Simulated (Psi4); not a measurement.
# One shape, several levels: [Li4H4]− ((LiH)4 ring)

Aim: a comparison of 3 runs (UHF/def2-SVPD, UMP2/def2-SVPD, UCCSD/def2-SVPD) of [Li4H4]− ((LiH)4 ring). 

Program for the calculation: Psi4 1.11.

## (1) Starting point

[Li4H4]− has 8 atoms, charge -1, and is taken as a doublet. Geometry: a GFN2-xTB relaxation, a rough one for these elements and not checked as a minimum. That shape belongs to the parent species and isn't relaxed for this state.

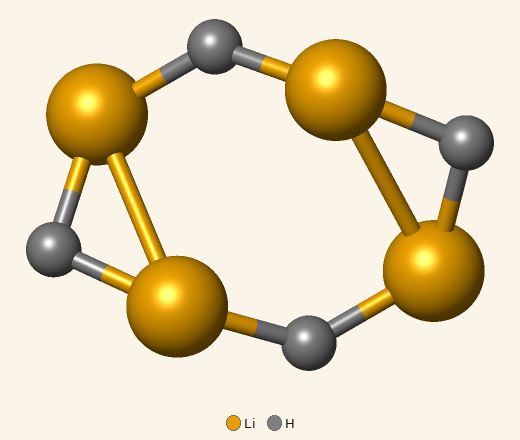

The structure, seen from a chosen angle (lithium amber, hydrogen grey).

## (2) The energy at UHF/def2-SVPD (run 1)

Input file job.in:

```
memory 1.6 GB

molecule m {
  -1 2
  Li    -1.115520     0.420030     1.699040
  H     -1.201690     1.151130     0.305550
  Li    -0.324680     1.149850    -0.988510
  H     -0.071580     0.353000    -2.302380
  Li     0.409450    -1.062390    -1.735090
  H      1.040870    -1.298550    -0.311700
  Li     1.052250    -0.483230     1.022000
  H      0.210880    -0.229830     2.311080
  symmetry c1
}

set basis def2-SVPD
set reference uhf
set puream true
set e_convergence 1e-09
set d_convergence 1e-08
set scf_type pk
set maxiter 200

e = energy("hf")
print_variables()
```

Started as:

```bash
$ psi4 -i job.in -o job.out -n 1
```

job.out:

```text
[...]
  Running in c1 symmetry.
[...]
  Nuclear repulsion =   22.743850395471192
[...]
  Multiplicity = 2
[...]
  Nalpha       = 9
  Nbeta        = 8
[...]
    Number of basis functions: 80
[...]
   @UHF iter   1:   -31.98642086678058   -7.82314e-01   2.89909e-03 ADIIS/DIIS
[...]
   @UHF iter  18:   -32.07389886176487   -2.28795e-11   6.97669e-09 DIIS
[...]
   @S^2 Observed:                7.530296934E-01
[...]
    Orbital Energies [Eh]
    ---------------------
    Alpha Occupied:
       1A     -2.252360     2A     -2.252247     3A     -2.237192
       4A     -2.237023     5A     -0.269766     6A     -0.240937
       7A     -0.222441     8A     -0.222121     9A      0.021017
    Alpha Virtual:
      10A      0.115395    11A      0.118952    12A      0.137613
      13A      0.150229    14A      0.160529    15A      0.162799
      16A      0.173385    17A      0.180457    18A      0.191619
      19A      0.192290    20A      0.196058    21A      0.208603
      22A      0.208893    23A      0.215513    24A      0.216203
      25A      0.262586    26A      0.271580    27A      0.274750
[...]
  @UHF Final Energy:   -32.07389886176487
   => Energetics <=
    Nuclear Repulsion Energy =             22.7438503954711919
    One-Electron Energy =                 -89.7806455513673143
    Two-Electron Energy =                  34.9628962941312551
    Total Energy =                        -32.0738988617648744
  UHF NO Occupations:
  HONO-2 :    7  A 1.9997973
  HONO-1 :    8  A 1.9989186
[...]
 Multipole Moments:
 ------------------------------------------------------------------------------------
     Multipole            Electronic (a.u.)      Nuclear  (a.u.)        Total (a.u.)
 ------------------------------------------------------------------------------------
 L = 1.  Multiply by 2.5417464519 to convert [e a0] to [Debye]
 Dipole X            :         -1.2185085           -0.0404516           -1.2589601
 Dipole Y            :         -1.0819092           -0.0456138           -1.1275230
 Dipole Z            :         -0.0845359            0.0048049           -0.0797309
 Magnitude           :                                                    1.6919355
[...]
```

It took 3.6 s on 1 thread of Intel Xeon Platinum 8488C (Sapphire Rapids), shared host; peak memory 0.26 GiB.

## (3) The energy at UMP2/def2-SVPD (run 2)

Input file h4li4.dat:

```
memory 1600 mb

molecule {
  -1 2
  Li    -1.115520     0.420030     1.699040
  H     -1.201690     1.151130     0.305550
  Li    -0.324680     1.149850    -0.988510
  H     -0.071580     0.353000    -2.302380
  Li     0.409450    -1.062390    -1.735090
  H      1.040870    -1.298550    -0.311700
  Li     1.052250    -0.483230     1.022000
  H      0.210880    -0.229830     2.311080
  symmetry c1
  no_reorient
  no_com
}

set reference uhf
set puream true
set e_convergence 1e-09
set d_convergence 1e-08
set scf_type pk
set num_frozen_docc 0
set mp2_type conv
set maxiter 200

energy_value, wavefunction = energy("mp2/def2-SVPD", return_wfn=True)
```

Started as:

```bash
$ psi4 -n 1 h4li4.dat h4li4.out
```

h4li4.out:

```text
[...]
  Running in c1 symmetry.
[...]
  Nuclear repulsion =   22.743850395471188
[...]
  Multiplicity = 2
[...]
  Nalpha       = 9
  Nbeta        = 8
[...]
    Number of basis functions: 80
[...]
   @UHF iter   1:   -31.98642086678059   -7.82314e-01   2.89909e-03 ADIIS/DIIS
[...]
   @UHF iter  18:   -32.07389886176514   -2.31779e-11   6.97670e-09 DIIS
[...]
   @S^2 Observed:                7.530296934E-01
[...]
    Orbital Energies [Eh]
    ---------------------
    Alpha Occupied:
       1A     -2.252360     2A     -2.252247     3A     -2.237192
       4A     -2.237023     5A     -0.269766     6A     -0.240937
       7A     -0.222441     8A     -0.222121     9A      0.021017
    Alpha Virtual:
      10A      0.115395    11A      0.118952    12A      0.137613
      13A      0.150229    14A      0.160529    15A      0.162799
      16A      0.173385    17A      0.180457    18A      0.191619
      19A      0.192290    20A      0.196058    21A      0.208603
      22A      0.208893    23A      0.215513    24A      0.216203
      25A      0.262586    26A      0.271580    27A      0.274750
[...]
  @UHF Final Energy:   -32.07389886176514
   => Energetics <=
    Nuclear Repulsion Energy =             22.7438503954711884
    One-Electron Energy =                 -89.7806455513930928
    Two-Electron Energy =                  34.9628962941567707
    Total Energy =                        -32.0738988617651373
  UHF NO Occupations:
  HONO-2 :    7  A 1.9997973
  HONO-1 :    8  A 1.9989186
[...]
 Multipole Moments:
 ------------------------------------------------------------------------------------
     Multipole            Electronic (a.u.)      Nuclear  (a.u.)        Total (a.u.)
 ------------------------------------------------------------------------------------
 L = 1.  Multiply by 2.5417464519 to convert [e a0] to [Debye]
 Dipole X            :         -1.3477851            0.0812204           -1.2665646
 Dipole Y            :         -1.2278140            0.0917084           -1.1361056
 Dipole Z            :         -0.0691304           -0.0096943           -0.0788247
 Magnitude           :                                                    1.7032719
[...]
	SCS-MP2 Total Energy (a.u.)        :   -32.21467545989882
	SOS-MP2 Total Energy (a.u.)        :   -32.21182189167457
	SCSN-MP2 Total Energy (a.u.)       :   -32.08896570198918
[...]
	SOS-PI-MP2 Total Energy (a.u.)     :   -32.23480906332614
[...]
	MP2 Total Energy (a.u.)            :   -32.19739542469575
[...]
```

Wall time 5.1 s (1 thread of Intel Xeon Platinum 8488C (Sapphire Rapids), shared host); peak memory 0.35 GiB.

## (4) A single-point energy at UCCSD/def2-SVPD (run 3)

Input file input.in:

```
memory 1600 mb

molecule system {
  -1 2
  Li    -1.115520     0.420030     1.699040
  H     -1.201690     1.151130     0.305550
  Li    -0.324680     1.149850    -0.988510
  H     -0.071580     0.353000    -2.302380
  Li     0.409450    -1.062390    -1.735090
  H      1.040870    -1.298550    -0.311700
  Li     1.052250    -0.483230     1.022000
  H      0.210880    -0.229830     2.311080
  symmetry c1
}

set reference uhf
set puream true
set e_convergence 1e-09
set d_convergence 1e-08
set scf_type pk
set num_frozen_docc 0
set maxiter 200

energy("ccsd/def2-SVPD")
```

Started as:

```bash
$ psi4 input.in input.out -n 1
```

input.out:

```text
[...]
  Running in c1 symmetry.
[...]
  Nuclear repulsion =   22.743850395471192
[...]
  Multiplicity = 2
[...]
  Nalpha       = 9
  Nbeta        = 8
[...]
    Number of basis functions: 80
[...]
   @UHF iter   1:   -31.98642086678058   -7.82314e-01   2.89909e-03 ADIIS/DIIS
[...]
   @UHF iter  18:   -32.07389886176487   -2.28795e-11   6.97669e-09 DIIS
[...]
   @S^2 Observed:                7.530296934E-01
[...]
    Orbital Energies [Eh]
    ---------------------
    Alpha Occupied:
       1A     -2.252360     2A     -2.252247     3A     -2.237192
       4A     -2.237023     5A     -0.269766     6A     -0.240937
       7A     -0.222441     8A     -0.222121     9A      0.021017
    Alpha Virtual:
      10A      0.115395    11A      0.118952    12A      0.137613
      13A      0.150229    14A      0.160529    15A      0.162799
      16A      0.173385    17A      0.180457    18A      0.191619
      19A      0.192290    20A      0.196058    21A      0.208603
      22A      0.208893    23A      0.215513    24A      0.216203
      25A      0.262586    26A      0.271580    27A      0.274750
[...]
  @UHF Final Energy:   -32.07389886176487
   => Energetics <=
    Nuclear Repulsion Energy =             22.7438503954711919
    One-Electron Energy =                 -89.7806455513673143
    Two-Electron Energy =                  34.9628962941312551
    Total Energy =                        -32.0738988617648744
  UHF NO Occupations:
  HONO-2 :    7  A 1.9997973
  HONO-1 :    8  A 1.9989186
[...]
 Multipole Moments:
 ------------------------------------------------------------------------------------
     Multipole            Electronic (a.u.)      Nuclear  (a.u.)        Total (a.u.)
 ------------------------------------------------------------------------------------
 L = 1.  Multiply by 2.5417464519 to convert [e a0] to [Debye]
 Dipole X            :         -1.2185085           -0.0404516           -1.2589601
 Dipole Y            :         -1.0819092           -0.0456138           -1.1275230
 Dipole Z            :         -0.0845359            0.0048049           -0.0797309
 Magnitude           :                                                    1.6919355
[...]
      * MP2 total energy                      =  -32.197395424704915
[...]
      * CCSD total energy                     =  -32.233874155431138
[...]
```

Wall time 49 s (1 thread of Intel Xeon Platinum 8488C (Sapphire Rapids), shared host); peak memory 0.63 GiB.

## (5) All runs side by side

```csv
run,level,mp2 type,energy (Eh),HOMO energy (eV),LUMO energy (eV),⟨S²⟩,wall time
1,UHF/def2-SVPD,–,-32.073899,0.57,3.14,0.753,3.6 s
2,UMP2/def2-SVPD,conv,-32.197395,0.57,3.14,0.753,5.1 s
3,UCCSD/def2-SVPD,–,-32.233874,0.57,3.14,0.753,49 s
```

## (6) What came out

```
                                                         quantity         value
                                              run 3: total energy  -32.23387 Eh
run 3: HOMO energy (Hartree–Fock orbitals) (highest over α and β)       0.57 eV
 run 3: LUMO energy (Hartree–Fock orbitals) (lowest over α and β)       3.14 eV
                                        run 3: correlation energy    -160.0 mEh
                         run 3: ⟨S²⟩ of the reference determinant         0.753
                                             run 3: T1 diagnostic         0.040
```

Below the UHF energy at the same shape and in the same basis (def2-SVPD): UMP2 -123.5 mEh; UCCSD -160.0 mEh. In runs 1, 2, 3 the HOMO lies above zero, so the outermost electron may be held by the basis alone. All runs together took 58 s, the longest 49 s.
